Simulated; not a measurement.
# Layer-resolved density of states of Cu(210)

The density of states of Cu(210), projected onto the atoms of each layer (LDA, 18 × 16 k-points in the plane). Symbols along the top name the layers, the dashed line is the Fermi level. The brightest or darkest 1 % of values share one colour.

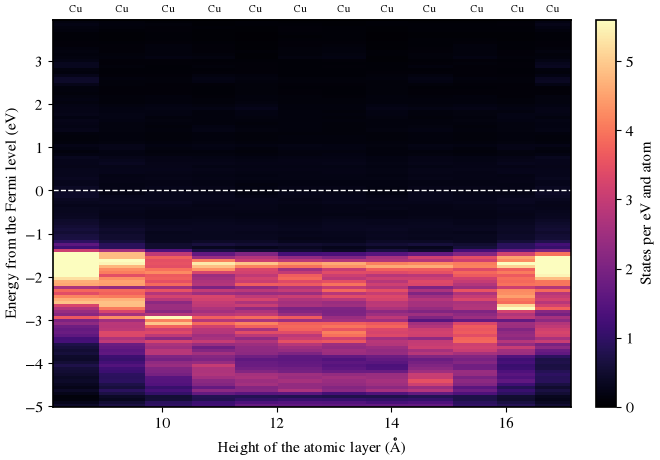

Within 1 eV of the Fermi level the lowest layer holds 0.34 states per eV and atom, the topmost 0.32 and the middle one 0.24. Near the lower face the layers keep the bulk's spacing, near the upper one they are relaxed.

Values given without a source come from calculations.

The run (SCF and DOS, LDA, Cu, 12 atoms, k-mesh 18×16×1, cutoff 420 eV) took 7.5 min on 4 threads of Arm Neoverse V2, shared host.
